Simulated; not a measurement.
# Ga3SiAu: a trial structure relaxed, part 2 of 3

Where does Ga3SiAu go from the start given, cubic perovskite type (Pm-3m, No. 221)?

DFT PBE, scalar-relativistic, plane waves, PAW.

## (3) Coarse relaxation

Contents of input.yaml:

```yaml
crystal:
  lattice:
    - [4.3365018428, 0.0, 0.0]
    - [0.0, 4.3365018428, 0.0]
    - [0.0, 0.0, 4.3365018428]
  atoms:
    - { symbol: Ga, position: [0.0, 0.5, 0.5] }
    - { symbol: Ga, position: [0.5, 0.0, 0.5] }
    - { symbol: Ga, position: [0.5, 0.5, 0.0] }
    - { symbol: Si, position: [0.5, 0.5, 0.5] }
    - { symbol: Au, position: [0.0, 0.0, 0.0] }
basis:
  ecutwfc: 420
kpoints:
  mp_grid: { grid: [4, 4, 4] }
hamiltonian:
  xc: pbe
scf:
  occupations: { method: gaussian, width: 0.1 }
  lower_state_search: "off"
output:
  forces: true
  stress: true
  eigenvalues: true
relax:
  adjacent_minimum: "off"
  f_tol: 0.04
  max_steps: 70
  cell: { stress_tol: 0.4 }
```

Launch:

```console
$ dft run input.yaml --threads 1 --pin off --max-ram 2560MiB --backend cpu --events-out ev --progress --plain --runs-dir out
```

The log of the run:

```text
Warning: RAYON_NUM_THREADS=1 ignored (pool sized by the plan → 1); use --threads N
Engine: dft, x86_64-unknown-linux-gnu
Pseudopotentials: kind: paw
Pseudopotential: Ga, paw, valence charge 13, recommended cutoff 420 eV (normal), Ga.paw
Pseudopotential: Si, paw, valence charge 4, recommended cutoff 420 eV (normal), Si.paw
Pseudopotential: Au, paw, valence charge 19, recommended cutoff 420 eV (normal), Au.paw
Functional definition: PBE
  parameter kappa = 0.804
  parameter beta = 0.06672455060314922
  exchange = pbe_x(kappa = kappa, mu = beta*pi^2/3)
  correlation = pbe_c(beta = beta)
Crystal: 5 atoms, lattice volume = 81.549 Å³
Basis set: ecut = 420 eV, 1575 PW (Γ), exchange–correlation on 60×60×60 points (8 copies of the dense FFT grid, shifted against one another)
Bands: 38, of which v1, the nominal top of the filled ones, is band 31 counted from 1 (30 counted from 0)
Symmetry: 48 space group operations
Space group: Pm-3m (ITA 221), of the structure as read, at distance tolerance 4.3e-5 Å
k-points: 10 of 64
Non-local potential: Ga, projectors of the file, l = 0: 2, l = 1: 2, l = 2: 3, l = 3: 1
Non-local potential: Si, projectors of the file, l = 0: 2, l = 1: 2, l = 2: 2
Non-local potential: Au, projectors of the file, l = 0: 3, l = 1: 2, l = 2: 2, l = 3: 1
PAW form: soft (Blöchl's): semilocal exchange-correlation on the pseudo side does not see the compensation charge
PAW one-centre angular grid: Ga, 590 points (default); XC on 64 Gauss nodes
PAW one-centre angular grid: Si, 110 points (default); XC on 64 Gauss nodes
PAW one-centre angular grid: Au, 590 points (default); XC on 64 Gauss nodes
Initial density: superposition of atomic densities (neutral atoms: chi_scale 0, normalization atom), corrected by the library's trained network
Initial wavefunctions: pseudopotential atomic-orbital guess
Functional: x = pbe(κ = 0.804, μ = 0.2195149727645171), c = pbe(β = 0.06672455060314922)
SCF iter   1: F=—  HF=-25129.919341 eV  |F-HF|=—  |Δ(HF+E_count)|=         —  Δρ=7.93e-3  dr2=1.51e-1  ethr=1.77e-3  ⟨swp⟩=7.1  Hψ=1529  notcnv=0  defer=1
preconditioner: auto → Resta (q_TF=auto, 2.606 Å⁻¹)  ε∞=5.5  [insulator: Δε(μ)=0.160 eV  Ē_g=14.225 eV  σ=0.100 eV  W_gap=0.73  n_scr=26 (ndim 8)  ℏωp=30.2 eV  f_vac=0.000  D(μ)=3.00/eV (n_scr^D=26)  ε∞_Penn≈5.5]
SCF iter   2: F=—  HF=-25129.886368 eV  |F-HF|=—  |Δ(HF+E_count)|=   3.30e-2  Δρ=3.68e-3  dr2=2.32e-2  ethr=2.44e-4  ⟨swp⟩=1.8  Hψ=480  notcnv=0  defer=6
SCF iter   3: F=—  HF=-25129.880543 eV  |F-HF|=—  |Δ(HF+E_count)|=   5.82e-3  Δρ=9.83e-4  dr2=9.44e-4  ethr=3.74e-5  ⟨swp⟩=2.0  Hψ=481  notcnv=0  defer=6
SCF iter   4: F=—  HF=-25129.880408 eV  |F-HF|=—  |Δ(HF+E_count)|=   1.35e-4  Δρ=5.05e-4  dr2=1.39e-4  ethr=1.52e-6  ⟨swp⟩=2.0  Hψ=642  notcnv=0  defer=6
SCF iter   5: F=—  HF=-25129.880391 eV  |F-HF|=—  |Δ(HF+E_count)|=   1.66e-5  Δρ=2.09e-4  dr2=4.11e-5  ethr=2.25e-7  ⟨swp⟩=2.0  Hψ=609  notcnv=0  defer=6
SCF iter   6: F=—  HF=-25129.880394 eV  |F-HF|=—  |Δ(HF+E_count)|=   3.19e-6  Δρ=5.61e-5  dr2=2.80e-6  ethr=6.63e-8  ⟨swp⟩=2.0  Hψ=619  notcnv=0  defer=6
SCF iter   7: F=—  HF=-25129.880395 eV  |F-HF|=—  |Δ(HF+E_count)|=   6.49e-7  Δρ=2.05e-5  dr2=9.10e-7  ethr=4.51e-9  ⟨swp⟩=2.7  Hψ=647  notcnv=0  defer=6
SCF iter   8: F=-25129.880395 eV  HF=-25129.880395 eV  |F-HF|=1.12e-8  |Δ(HF+E_count)|=   1.31e-7  Δρ=4.44e-6  dr2=2.42e-8  ethr=1.61e-10  ⟨swp⟩=8.5  Hψ=1702  notcnv=0
SCF 1 converged in 8 iterations: F = -25129.880395 eV  dr2 = 2.42e-8
relax step   1: F+E_penalty+E_count = -25129.88039484 eV  Δ(F+E_penalty+E_count) = +0.000e0 eV  max|allowed force component| = 2.871e-29 eV/Å  Δτ_max = 0.0000 Å  P = +29.730 GPa  Ω = 81.549 Å³  (8 SCF iters, dr2 threshold 1.00e-7 eV, accepted)
Crystal: 5 atoms, lattice volume = 94.387 Å³
Basis set: ecut = 420 eV, 1839 PW (Γ), exchange–correlation on 60×60×60 points (8 copies of the dense FFT grid, shifted against one another)
Initial density: handed on by an earlier stage of this run
Initial wavefunctions: those handed on with the density
iter 1 solved again at ethr=1.98e-3 eV; its pass at ethr=3.10e-3 eV (dr2=1.23e0 eV) is discarded
SCF iter   1: F=—  HF=-25131.728176 eV  |F-HF|=—  |Δ(HF+E_count)|=         —  Δρ=2.04e-2  dr2=1.24e0  ethr=1.98e-3  ⟨swp⟩=1.0  Hψ=2212  notcnv=0
preconditioner: auto → Kerker (q_TF=auto, 2.544 Å⁻¹)  [metal: Δε(μ)=0.055 eV  Ē_g=13.714 eV  σ=0.100 eV  W_gap=0.29  n_scr=26 (ndim 8)  ℏωp=28.1 eV  f_vac=0.000  D(μ)=4.12/eV (n_scr^D=32)]
SCF iter   2: F=—  HF=-25131.499614 eV  |F-HF|=—  |Δ(HF+E_count)|=   2.29e-1  Δρ=9.51e-3  dr2=3.13e-1  ethr=1.98e-3  ⟨swp⟩=2.1  Hψ=481  notcnv=0
preconditioner: auto → Resta (q_TF=auto, 2.544 Å⁻¹)  ε∞=5.2  [insulator: Δε(μ)=0.157 eV  Ē_g=13.643 eV  σ=0.100 eV  W_gap=0.64  n_scr=26 (ndim 8)  ℏωp=28.1 eV  f_vac=0.000  D(μ)=4.90/eV (n_scr^D=32)  ε∞_Penn≈5.2]
SCF iter   3: F=—  HF=-25131.439388 eV  |F-HF|=—  |Δ(HF+E_count)|=   6.02e-2  Δρ=3.58e-3  dr2=1.03e-2  ethr=5.05e-4  ⟨swp⟩=2.8  Hψ=601  notcnv=0  defer=16
SCF iter   4: F=—  HF=-25131.438212 eV  |F-HF|=—  |Δ(HF+E_count)|=   1.18e-3  Δρ=1.49e-3  dr2=1.67e-3  ethr=1.66e-5  ⟨swp⟩=2.1  Hψ=688  notcnv=0  defer=16
SCF iter   5: F=—  HF=-25131.436712 eV  |F-HF|=—  |Δ(HF+E_count)|=   1.50e-3  Δρ=6.03e-4  dr2=4.89e-4  ethr=2.69e-6  ⟨swp⟩=2.0  Hψ=635  notcnv=0  defer=16
SCF iter   6: F=—  HF=-25131.436870 eV  |F-HF|=—  |Δ(HF+E_count)|=   1.58e-4  Δρ=2.18e-4  dr2=4.44e-5  ethr=7.89e-7  ⟨swp⟩=2.0  Hψ=677  notcnv=0  defer=16
SCF iter   7: F=—  HF=-25131.436861 eV  |F-HF|=—  |Δ(HF+E_count)|=   8.29e-6  Δρ=3.59e-5  dr2=1.38e-6  ethr=7.16e-8  ⟨swp⟩=2.0  Hψ=639  notcnv=0  defer=16
SCF iter   8: F=-25131.436861 eV  HF=-25131.436861 eV  |F-HF|=5.03e-8  |Δ(HF+E_count)|=   1.65e-7  Δρ=1.57e-5  dr2=2.11e-7  ethr=8.06e-10  ⟨swp⟩=10.4  Hψ=1884  notcnv=0
SCF 2 converged in 8 iterations: F = -25131.436861 eV  dr2 = 2.11e-7
relax step   2: F+E_penalty+E_count = -25131.43686133 eV  Δ(F+E_penalty+E_count) = -1.556e0 eV  max|allowed force component| = 1.260e-29 eV/Å  Δτ_max = 0.0000 Å  P = +11.521 GPa  Ω = 94.387 Å³  energy of the carried Pulay correction = -4.495e-3 eV  (8 SCF iters, dr2 threshold 5.00e-7 eV, accepted)
Crystal: 5 atoms, lattice volume = 104.792 Å³
Basis set: ecut = 420 eV, 2103 PW (Γ), exchange–correlation on 60×60×60 points (8 copies of the dense FFT grid, shifted against one another)
iter 1 solved again at ethr=1.26e-3 eV; its pass at ethr=3.10e-3 eV (dr2=7.81e-1 eV) is discarded
SCF iter   1: F=—  HF=-25132.038575 eV  |F-HF|=—  |Δ(HF+E_count)|=         —  Δρ=1.45e-2  dr2=7.87e-1  ethr=1.26e-3  ⟨swp⟩=1.1  Hψ=2170  notcnv=0
preconditioner: auto → Resta (q_TF=auto, 2.500 Å⁻¹)  ε∞=5.1  [insulator: Δε(μ)=0.140 eV  Ē_g=13.235 eV  σ=0.100 eV  W_gap=0.60  n_scr=26 (ndim 8)  ℏωp=26.7 eV  f_vac=0.000  D(μ)=5.04/eV (n_scr^D=32)  ε∞_Penn≈5.1]
SCF iter   2: F=—  HF=-25131.891964 eV  |F-HF|=—  |Δ(HF+E_count)|=   1.47e-1  Δρ=4.50e-3  dr2=1.40e-2  ethr=1.26e-3  ⟨swp⟩=2.6  Hψ=531  notcnv=0
preconditioner: auto → Kerker (q_TF=auto, 2.500 Å⁻¹)  [metal: Δε(μ)=0.065 eV  Ē_g=13.203 eV  σ=0.100 eV  W_gap=0.35  n_scr=26 (ndim 8)  ℏωp=26.7 eV  f_vac=0.000  D(μ)=5.83/eV (n_scr^D=56)]
SCF iter   3: F=—  HF=-25131.888297 eV  |F-HF|=—  |Δ(HF+E_count)|=   3.67e-3  Δρ=2.02e-3  dr2=4.13e-3  ethr=2.25e-5  ⟨swp⟩=2.0  Hψ=748  notcnv=0  defer=1
SCF iter   4: F=—  HF=-25131.887428 eV  |F-HF|=—  |Δ(HF+E_count)|=   8.70e-4  Δρ=1.00e-3  dr2=1.49e-3  ethr=6.66e-6  ⟨swp⟩=2.0  Hψ=624  notcnv=0  defer=1
SCF iter   5: F=—  HF=-25131.887010 eV  |F-HF|=—  |Δ(HF+E_count)|=   4.18e-4  Δρ=3.83e-4  dr2=2.07e-4  ethr=2.40e-6  ⟨swp⟩=2.8  Hψ=684  notcnv=0  defer=1
SCF iter   6: F=—  HF=-25131.887207 eV  |F-HF|=—  |Δ(HF+E_count)|=   1.97e-4  Δρ=1.09e-4  dr2=7.92e-6  ethr=3.35e-7  ⟨swp⟩=2.0  Hψ=620  notcnv=0  defer=1
SCF iter   7: F=—  HF=-25131.887208 eV  |F-HF|=—  |Δ(HF+E_count)|=   1.17e-6  Δρ=2.56e-5  dr2=5.17e-7  ethr=1.28e-8  ⟨swp⟩=2.0  Hψ=671  notcnv=0  defer=1
SCF iter   8: F=-25131.887208 eV  HF=-25131.887208 eV  |F-HF|=1.86e-8  |Δ(HF+E_count)|=   1.14e-7  Δρ=5.82e-6  dr2=3.42e-8  ethr=8.06e-10  ⟨swp⟩=9.1  Hψ=1857  notcnv=0
SCF 3 converged in 8 iterations: F = -25131.887208 eV  dr2 = 3.42e-8
relax step   3: F+E_penalty+E_count = -25131.88720823 eV  Δ(F+E_penalty+E_count) = -4.503e-1 eV  max|allowed force component| = 1.400e-29 eV/Å  Δτ_max = 0.0000 Å  P = +3.195 GPa  Ω = 104.792 Å³  energy of the carried Pulay correction = -7.689e-3 eV  (8 SCF iters, dr2 threshold 5.00e-7 eV, accepted)
[... 12 lines left out ...]
relax step   4: F+E_penalty+E_count = -25131.93862286 eV  Δ(F+E_penalty+E_count) = -5.141e-2 eV  max|allowed force component| = 6.996e-30 eV/Å  Δτ_max = 0.0000 Å  P = +0.508 GPa  Ω = 109.417 Å³  energy of the carried Pulay correction = -8.998e-3 eV  (8 SCF iters, dr2 threshold 5.00e-7 eV, accepted)
[... 13 lines left out ...]
relax step   5: F+E_penalty+E_count = -25131.93983761 eV  Δ(F+E_penalty+E_count) = -1.215e-3 eV  max|allowed force component| = 1.318e-29 eV/Å  Δτ_max = 0.0000 Å  P = +0.004 GPa  Ω = 110.338 Å³  energy of the carried Pulay correction = -9.251e-3 eV  (8 SCF iters, dr2 threshold 5.00e-7 eV, accepted)
[... 13 lines left out ...]
relax step   6: F+E_penalty+E_count = -25131.97646456 eV  Δ(F+E_penalty+E_count) = -3.663e-2 eV  max|allowed force component| = 6.112e-29 eV/Å  Δτ_max = 0.0000 Å  P = +0.700 GPa  Ω = 110.338 Å³  stress off target by 7.00e-1 GPa  SCF on the basis re-selected at this cell (its energy is not comparable with the rows above)  (8 SCF iters)
[... 11 lines left out ...]
relax step   7: F+E_penalty+E_count = -25131.97948699 eV  Δ(F+E_penalty+E_count) = -3.022e-3 eV  max|allowed force component| = 4.970e-30 eV/Å  Δτ_max = 0.0000 Å  P = +0.127 GPa  Ω = 111.634 Å³  energy of the carried Pulay correction = -3.031e-4 eV  (6 SCF iters, dr2 threshold 5.00e-7 eV, accepted)
iter 1 solved again at ethr=1.17e-7 eV; its pass at ethr=3.10e-3 eV (dr2=7.26e-5 eV) is discarded
SCF iter   1: F=—  HF=-25131.978761 eV  |F-HF|=—  |Δ(HF+E_count)|=         —  Δρ=2.94e-4  dr2=2.45e-6  ethr=1.17e-7  ⟨swp⟩=3.0  Hψ=2431  notcnv=0
preconditioner: auto → Kerker (q_TF=auto, 2.474 Å⁻¹)  [metal: Δε(μ)=0.008 eV  Ē_g=12.934 eV  σ=0.100 eV  W_gap=0.05  n_scr=26 (ndim 8)  ℏωp=25.8 eV  f_vac=0.000  D(μ)=5.21/eV (n_scr^D=32)]
SCF iter   2: F=—  HF=-25131.979522 eV  |F-HF|=—  |Δ(HF+E_count)|=   7.60e-4  Δρ=1.50e-4  dr2=7.71e-7  ethr=3.95e-9  ⟨swp⟩=2.0  Hψ=640  notcnv=0
SCF iter   3: F=—  HF=-25131.979774 eV  |F-HF|=—  |Δ(HF+E_count)|=   2.52e-4  Δρ=2.69e-5  dr2=1.08e-7  ethr=1.24e-9  ⟨swp⟩=2.0  Hψ=632  notcnv=0
SCF iter   4: F=—  HF=-25131.979782 eV  |F-HF|=—  |Δ(HF+E_count)|=   7.75e-6  Δρ=5.38e-6  dr2=3.08e-8  ethr=1.75e-10  ⟨swp⟩=2.0  Hψ=594  notcnv=0
SCF iter   5: F=—  HF=-25131.979782 eV  |F-HF|=—  |Δ(HF+E_count)|=   1.63e-7  Δρ=2.00e-6  dr2=7.43e-9  ethr=4.97e-11  ⟨swp⟩=2.7  Hψ=644  notcnv=0
SCF iter   6: F=-25131.979782 eV  HF=-25131.979782 eV  |F-HF|=2.40e-10  |Δ(HF+E_count)|=   5.02e-9  Δρ=5.62e-7  dr2=7.66e-10  ethr=5.16e-12  ⟨swp⟩=4.4  Hψ=1404  notcnv=0
SCF 8 converged in 6 iterations: F = -25131.979782 eV  dr2 = 7.66e-10
relax step   8: F+E_penalty+E_count = -25131.97978208 eV  Δ(F+E_penalty+E_count) = -2.951e-4 eV  max|allowed force component| = 9.677e-30 eV/Å  Δτ_max = 0.0000 Å  P = +0.123 GPa  Ω = 111.634 Å³  stress off target by 1.23e-1 GPa  SCF on the basis re-selected at this cell (its energy is not comparable with the rows above)  (6 SCF iters)
basis re-selected at this cell: Δ(F+E_penalty+E_count) = -2.951e-4 eV, ΔP = -0.004 GPa vs the last step (what re-selecting the basis moved, of the pressure what is left beyond the Pulay correction that the steps carried, after the strain that the cell walked since its last selection, with what the two solves' SCF thresholds leave and, on support functions, any second-order correction that the steps lacked; it is no measure of the basis error at this ecutwfc). This SCF's stress stands 1.23e-1 GPa from its target on what of the cell is left free (relax.cell.stress_tol is 4.00e-1 GPa) and its largest allowed force component is 9.68e-30 eV/Å (relax.f_tol is 4.00e-2 eV/Å): within both
SCF converged after 6 iterations
Free energy (F): -25131.979782 eV
Harris-Foulkes:  -25131.979782 eV  (|F-HF|=2.40e-10)
Internal energy: -25131.953754 eV  (E = F + TS)
E sigma→0 (E₀):  -25131.966768 eV
Entropy (-TS):   -0.026028 eV (-5.206 meV/atom)
Fermi energy:    8.601937 eV
--- Per-component energies (eV) ---
  E_band       = -562.516733
  E_kinetic    = 988.814371
  E_local      = -8494.997864  (includes V_loc(G=0)·N_el)
  E_nonlocal   = 1363.468064
  E_hartree    = 3824.829912
  E_xc         = -490.183464
  E_vxc        = -494.264803  (∫ρ·V_xc dr)
  E_paw        = -16172.340612  (= ΣΔE_a)
  E_vpaw       = -1575.198366  (= ΣTr[D̂ρ^β])
  E_aug_tail   = 0.001137  (compensation charges beyond the density's cutoff)
  E_ewald      = -6151.545298
  E_smearing   = -0.026028  (= −TS)
  E_closure    = 0.000000  (closes the sum)
  Σ components = -25131.979782   (vs F -25131.979782, Δ=0.00e0)
--- Forces (eV/Å), atoms counted from 1 ---
  atom   1  Ga     0.00000000    -0.00000000     0.00000000
  atom   2  Ga    -0.00000000     0.00000000    -0.00000000
  atom   3  Ga    -0.00000000    -0.00000000     0.00000000
  atom   4  Si     0.00000000    -0.00000000    -0.00000000
  atom   5  Au    -0.00000000     0.00000000    -0.00000000
  max |Σ_I F_I| component: 2.10e-29 eV/Å
--- Stress (GPa, compression-positive) ---
        0.122909      -0.000000       0.000000
       -0.000000       0.122909      -0.000000
        0.000000      -0.000000       0.122909
  P = ⅓ Tr σ = 0.1229 GPa (1.229 kbar)
--- Band table (eV; the first three rows and the last of 10) ---
  k-point 0: bands = ["-96.1817", "-47.6229", "-47.6229", "-47.6229", "-6.7021", "-6.4517", "-6.4517", "-6.4517", "-6.4288", "-6.4288", "-6.4017", "-6.4017", "-6.3922", "-6.3922", "-6.3922", "-6.3573", "-6.3030", "-6.3030", "-6.3030", "-2.3034", "4.0034", "4.0034", "4.5509", "4.5509", "4.5509", "5.2406", "5.3257", "5.3257", "5.3257", "5.9682", "5.9682", "11.1046", "11.1046", "11.1046", "11.4318", "12.0186", "12.0186", "12.0186"]
  k-point 1: bands = ["-96.1817", "-47.6229", "-47.6229", "-47.6229", "-6.6587", "-6.4476", "-6.4341", "-6.4341", "-6.4274", "-6.4237", "-6.4192", "-6.4013", "-6.3962", "-6.3912", "-6.3912", "-6.3654", "-6.3251", "-6.3251", "-6.3030", "-2.0648", "2.0365", "4.2446", "4.5287", "4.5287", "4.9573", "5.3318", "5.5590", "5.5590", "5.6487", "5.8058", "7.8255", "9.1723", "10.0147", "10.0147", "11.4653", "12.1113", "12.1113", "13.6857"]
  k-point 2: bands = ["-96.1817", "-47.6230", "-47.6229", "-47.6229", "-6.6026", "-6.4592", "-6.4427", "-6.4252", "-6.4081", "-6.4081", "-6.4044", "-6.4012", "-6.4009", "-6.3784", "-6.3779", "-6.3779", "-6.3680", "-6.3680", "-6.3030", "-1.7228", "0.9242", "4.5000", "4.5000", "4.7654", "5.0453", "5.3380", "5.4354", "5.8813", "5.8813", "6.1684", "6.9591", "9.0526", "9.0526", "11.0937", "12.4285", "12.5673", "12.6940", "12.6940"]
  k-point 9: bands = ["-96.1817", "-47.6230", "-47.6230", "-47.6230", "-6.4978", "-6.4978", "-6.4978", "-6.4388", "-6.4221", "-6.4221", "-6.4221", "-6.3851", "-6.3851", "-6.3690", "-6.3690", "-6.3690", "-6.3285", "-6.3285", "-6.3285", "-0.6468", "1.8278", "1.8278", "1.8278", "5.4580", "5.4580", "5.6763", "5.6763", "5.6763", "6.3058", "6.3058", "6.3058", "6.6259", "12.0844", "12.0844", "13.5588", "13.5588", "13.5588", "15.2757"]
--- Relaxed structure (6 steps of the walk, 6 accepted, 2 SCFs on fresh bases) ---
  F+E_penalty+E_count = -25131.97978208 eV   max|allowed force component| = 9.677e-30 eV/Å   (the final SCF, on the basis selected at the relaxed cell)
  cell:  # Å, volume = 111.6339 Å³
    - [4.815026520793754, 1.1595703206831482e-33, 2.182720603638867e-33]
    - [1.7373493039993188e-33, 4.815026520793754, -1.2839532962581572e-34]
    - [2.0543252740130515e-33, -2.5679065925163143e-34, 4.815026520793754]
  atoms:
    - { symbol: Ga, position: [7.494535685807343e-36, 0.5, 0.5] }
    - { symbol: Ga, position: [0.5, -4.27928735095174e-37, 0.5] }
    - { symbol: Ga, position: [0.5, 0.5, 1.0177764511299875e-36] }
    - { symbol: Si, position: [0.5, 0.5, 0.5] }
    - { symbol: Au, position: [-2.58145118059904e-35, 6.453627951481107e-36, 3.238379617157975e-37] }
```

It took 47 s on 1 thread of AMD EPYC (Zen 3), shared host; peak memory 0.42 GiB.

The steps of the relaxation:

| step | E - E(step 1) (eV/cell) | largest force component (eV/Å) | pressure (GPa) | volume (Å³) |
| --- | --- | --- | --- | --- |
| 1 | 0.0000 | 0.0000 | 29.73 | 81.55 |
| 2 | -1.5565 | 0.0000 | 11.52 | 94.39 |
| 3 | -2.0068 | 0.0000 | 3.20 | 104.79 |
| 4 | -2.0582 | 0.0000 | 0.51 | 109.42 |
| 5 | -2.0594 | 0.0000 | 0.00 | 110.34 |
| 6 | -2.0961 | 0.0000 | 0.70 | 110.34 |
| 7 | -2.0991 | 0.0000 | 0.13 | 111.63 |
| 8 | -2.0994 | 0.0000 | 0.12 | 111.63 |

Step 1 is the start. Steps 6, 8 each repeat the geometry before them on a plane-wave basis chosen anew, so the energy can jump there without any move.

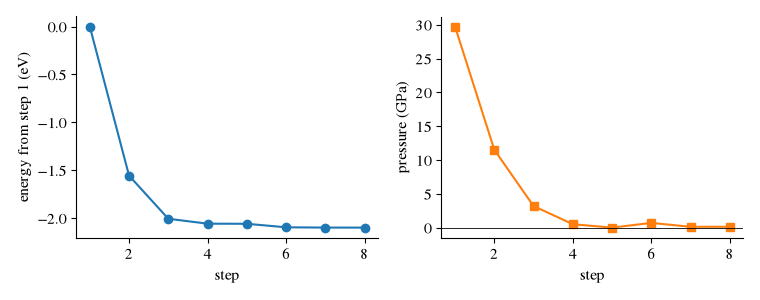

Energy and pressure along the relaxation.

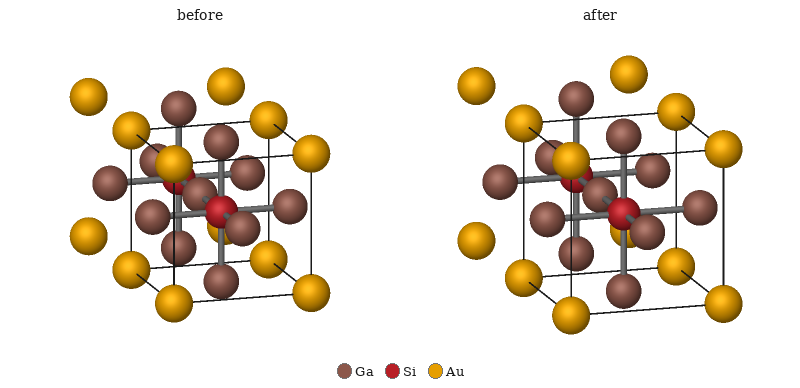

Before and after, at one scale.

|  | before | after | change |
| --- | --- | --- | --- |
| a (Å) | 4.337 | 4.815 | +11.0 % |
| b (Å) | 4.337 | 4.815 | +11.0 % |
| c (Å) | 4.337 | 4.815 | +11.0 % |
| volume (Å³/atom) | 16.31 | 22.33 | +36.9 % |
| shortest distance (Å) | 2.168 | 2.408 | +11.0 % |
| space group (0.01 Å) | Pm-3m | Pm-3m | same |

The run keeps the 48 symmetry operations of the start, so it could not have lowered the symmetry.

(Part 2 of 3 ends here.)
